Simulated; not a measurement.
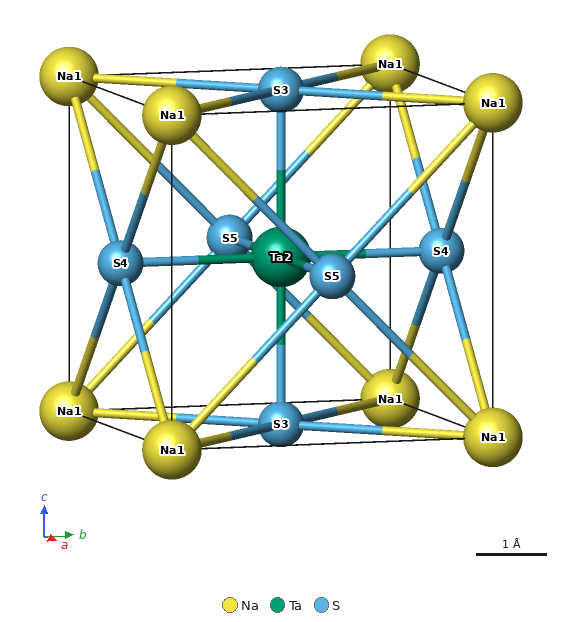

Figure 1. The structure as given in the input (ball-and-stick view of the cell of the calculation, seen slightly off an axis; atoms are numbered from 1 in the order of the input).

# Single-point calculation, with input and output: NaTaS$_{3}$

NaTaS$_{3}$ (5 atoms in the cell), computed with DFT PBE, scalar-relativistic, plane waves, PAW, no spin polarisation.

Figures and captions count atoms from 1; the log counts them from 0 in places.

Input:
```yaml
crystal:
  lattice:
    - [4.8225891328, 0.0, 0.0]
    - [0.0, 4.8225891328, 0.0]
    - [0.0, 0.0, 4.8225891328]
  atoms:
    - { symbol: Na, position: [0.0, 0.0, 0.0] }
    - { symbol: Ta, position: [0.5, 0.5, 0.5] }
    - { symbol: S, position: [0.5, 0.5, 0.0] }
    - { symbol: S, position: [0.5, 0.0, 0.5] }
    - { symbol: S, position: [0.0, 0.5, 0.5] }
basis:
  ecutwfc: 420
kpoints:
  mp_grid: { grid: [4, 4, 4] }
hamiltonian:
  xc: pbe
scf:
  occupations: { method: gaussian, width: 0.05 }
output:
  forces: true
  stress: true
  eigenvalues: true
```

Run on 1 thread of Intel Xeon (Granite Rapids), 128 GiB of memory available, shared host.

Launch command:
```bash
dft run input.yaml --threads 1 --pin off --max-ram 2560MiB --backend cpu --events-out ev --progress --plain --runs-dir out
```

The program's output:
```
Engine: dft, x86_64-unknown-linux-gnu
Pseudopotentials: kind: paw
Pseudopotential: Na, paw, valence charge 9, recommended cutoff 420 eV (normal), Na.paw
Pseudopotential: Ta, paw, valence charge 13, recommended cutoff 420 eV (normal), Ta.paw
Pseudopotential: S, paw, valence charge 6, recommended cutoff 420 eV (normal), S.paw
Functional definition: PBE
  parameter kappa = 0.804
  parameter beta = 0.06672455060314922
  exchange = pbe_x(kappa = kappa, mu = beta*pi^2/3)
  correlation = pbe_c(beta = beta)
Crystal: 5 atoms, lattice volume = 112.161 Å³
Basis set: ecut = 420 eV, 2109 PW (Γ), exchange–correlation on 72×72×72 points (8 copies of the dense FFT grid, shifted against one another)
Bands: 25, of which v1, the nominal top of the filled ones, is band 20 counted from 1 (19 counted from 0)
Symmetry: 48 space group operations
Space group: Pm-3m (ITA 221), of the structure as read, at distance tolerance 4.8e-5 Å
k-points: 10 of 64
Non-local potential: Na, projectors of the file, l = 0: 3, l = 1: 2, l = 2: 1
Non-local potential: Ta, projectors of the file, l = 0: 3, l = 1: 2, l = 2: 2, l = 3: 1
Non-local potential: S, projectors of the file, l = 0: 2, l = 1: 2, l = 2: 2
PAW form: soft (Blöchl's): semilocal exchange-correlation on the pseudo side does not see the compensation charge
PAW one-centre angular grid: Na, 110 points (default); XC on 64 Gauss nodes
PAW one-centre angular grid: Ta, 590 points (default); XC on 64 Gauss nodes
PAW one-centre angular grid: S, 110 points (default); XC on 64 Gauss nodes
Initial density: superposition of atomic densities (neutral atoms: chi_scale 0, normalization atom), corrected by the library's trained network
Initial wavefunctions: pseudopotential atomic-orbital guess
Functional: x = pbe(κ = 0.804, μ = 0.2195149727645171), c = pbe(β = 0.06672455060314922)
SCF iter   1: F=—  HF=-14129.205804 eV  |F-HF|=—  |Δ(HF+E_count)|=         —  Δρ=5.25e-3  dr2=6.71e-2  ethr=1.77e-3  ⟨swp⟩=5.7  Hψ=1191  notcnv=0
preconditioner: auto → Resta (q_TF=auto, 2.298 Å⁻¹)  ε∞=5.8  [insulator: Δε(μ)=0.572 eV  Ē_g=7.837 eV  σ=0.050 eV  W_gap=1.00  n_scr=26 (ndim 8)  ℏωp=17.2 eV  f_vac=0.024  D(μ)=0.00/eV (n_scr^D=0)  ε∞_Penn≈5.8]
SCF iter   2: F=—  HF=-14129.191914 eV  |F-HF|=—  |Δ(HF+E_count)|=   1.39e-2  Δρ=1.13e-3  dr2=9.66e-4  ethr=1.68e-4  ⟨swp⟩=2.3  Hψ=455  notcnv=0  defer=5
SCF iter   3: F=—  HF=-14129.191793 eV  |F-HF|=—  |Δ(HF+E_count)|=   1.21e-4  Δρ=5.80e-4  dr2=3.44e-4  ethr=2.42e-6  ⟨swp⟩=2.2  Hψ=403  notcnv=0  defer=5
SCF iter   4: F=—  HF=-14129.191842 eV  |F-HF|=—  |Δ(HF+E_count)|=   4.91e-5  Δρ=7.68e-5  dr2=9.12e-6  ethr=8.61e-7  ⟨swp⟩=2.0  Hψ=434  notcnv=0  defer=5
SCF iter   5: F=—  HF=-14129.192013 eV  |F-HF|=—  |Δ(HF+E_count)|=   1.72e-4  Δρ=1.81e-5  dr2=5.95e-7  ethr=2.28e-8  ⟨swp⟩=2.0  Hψ=338  notcnv=0  defer=5
SCF iter   6: F=-14129.192014 eV  HF=-14129.192014 eV  |F-HF|=8.29e-9  |Δ(HF+E_count)|=   4.54e-7  Δρ=5.11e-6  dr2=4.96e-8  ethr=2.50e-10  ⟨swp⟩=8.0  Hψ=1060  notcnv=0
SCF 1 converged in 6 iterations: F = -14129.192014 eV  dr2 = 4.96e-8
  greatest PAW one-centre occupation: 0.999 electrons in one spin orbital (limit 2), on the Na atom at site 0 (counted from 0), in its partial waves of l = 0
```

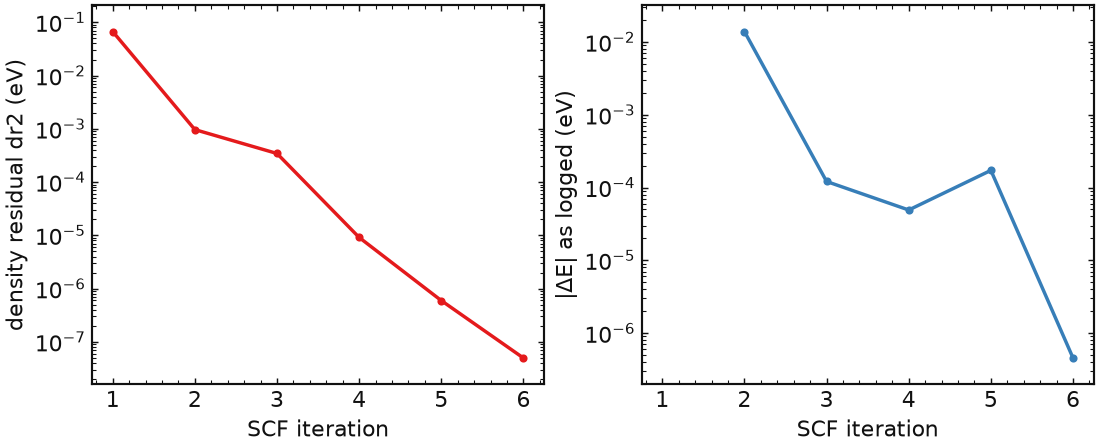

Figure 2. Convergence of the self-consistent field: density residual dr2 and size of the energy change against the SCF iteration. The residual falls at every step.

```
SCF converged after 6 iterations
Free energy (F): -14129.192014 eV
Harris-Foulkes:  -14129.192014 eV  (|F-HF|=8.29e-9)
Internal energy: -14129.192014 eV  (E = F + TS)
E sigma→0 (E₀):  -14129.192014 eV
Fermi energy:    6.181840 eV
--- Per-component energies (eV) ---
  E_band       = -470.901026
  E_kinetic    = 806.109343
  E_local      = -2806.232633  (includes V_loc(G=0)·N_el)
  E_nonlocal   = 213.601576
  E_hartree    = 999.650966
  E_xc         = -548.610583
  E_vxc        = -516.148777  (∫ρ·V_xc dr)
  E_paw        = -10460.453792  (= ΣΔE_a)
  E_vpaw       = -167.535497  (= ΣTr[D̂ρ^β])
  E_aug_tail   = 0.000114  (compensation charges beyond the density's cutoff)
  E_ewald      = -2333.257006
  E_smearing   = -0.000000  (= −TS)
  E_closure    = 0.000000  (closes the sum)
  Σ components = -14129.192014   (vs F -14129.192014, Δ=0.00e0)
--- Forces (eV/Å), atoms counted from 1 ---
  atom   1  Na    -0.00000000     0.00000000    -0.00000000
  atom   2  Ta    -0.00000000    -0.00000000    -0.00000000
  atom   3  S      0.00000000    -0.00000000    -0.00000000
  atom   4  S     -0.00000000    -0.00000000     0.00000000
  atom   5  S      0.00000000     0.00000000     0.00000000
  max |Σ_I F_I| component: 7.13e-30 eV/Å
--- Stress (GPa, compression-positive) ---
        0.013947       0.000000       0.000000
       -0.000000       0.013947       0.000000
        0.000000       0.000000       0.013947
  P = ⅓ Tr σ = 0.0139 GPa (0.139 kbar)
--- Band table (eV; the first three rows and the last of 10) ---
  k-point 0: bands = ["-62.4457", "-45.7848", "-28.9372", "-28.9372", "-28.9372", "-17.6906", "-17.6906", "-17.6906", "-7.2257", "-5.7945", "-5.7945", "2.5093", "2.5093", "2.5093", "5.0777", "5.0777", "5.0777", "5.6658", "5.6658", "5.6658", "5.9174", "5.9174", "5.9174", "8.4328", "8.4328"]
  k-point 1: bands = ["-62.4456", "-45.7848", "-28.9413", "-28.9371", "-28.9371", "-17.6912", "-17.6906", "-17.6906", "-7.0155", "-5.7822", "-5.7427", "1.7368", "2.6403", "2.6403", "4.0272", "4.0272", "4.3145", "4.8403", "5.4753", "5.4753", "5.9466", "7.6008", "7.6008", "8.4554", "9.2603"]
  k-point 2: bands = ["-62.4456", "-45.7848", "-28.9455", "-28.9370", "-28.9370", "-17.6918", "-17.6905", "-17.6905", "-6.7907", "-5.7698", "-5.6753", "0.9538", "2.9986", "2.9986", "3.2145", "3.2145", "3.6447", "4.6281", "5.4834", "5.4834", "5.9763", "8.4730", "8.7971", "8.7971", "9.5084"]
  k-point 9: bands = ["-62.4455", "-45.7848", "-28.9451", "-28.9451", "-28.9451", "-17.6914", "-17.6914", "-17.6914", "-5.5741", "-5.5741", "-5.5741", "-0.3103", "1.5038", "1.5038", "1.7507", "1.7507", "1.7507", "6.4148", "6.4148", "6.4148", "9.0963", "9.3065", "9.3065", "9.3065", "12.7524"]
```

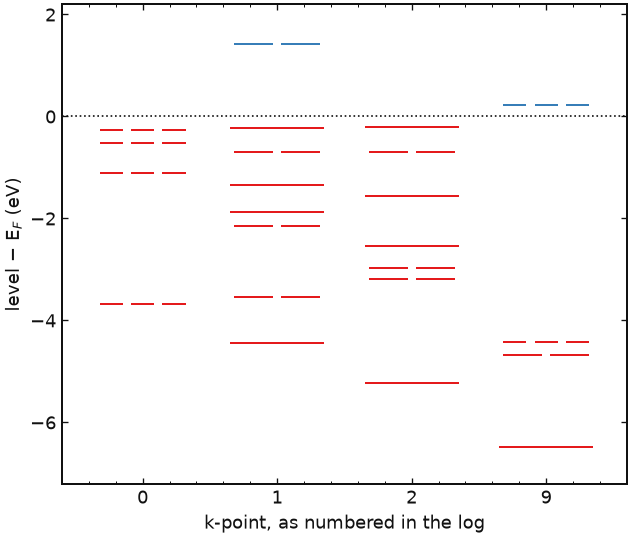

Figure 3. Kohn–Sham levels near the Fermi level (dotted) at the few k-points that the log prints; levels within 0.02 eV of each other stand side by side. The system is metallic on the full mesh.

Summary:

| quantity | value |
| --- | --- |
| outcome | converged |
| space group (tolerance 0.01 Å) | Pm-3m (221) |
| electrons treated | 40 |
| free energy | −14129.1920 eV |
| Fermi energy | 6.182 eV |
| gap on the k-point mesh | none (metallic) |
| pressure | 0.01 GPa |
| largest force (length of the vector) | under 0.001 eV/Å |
| wall time | 1.1 s |
| peak memory | 0.48 GiB |

Remarks:

Spin–orbit coupling is left out, which matters for Ta.
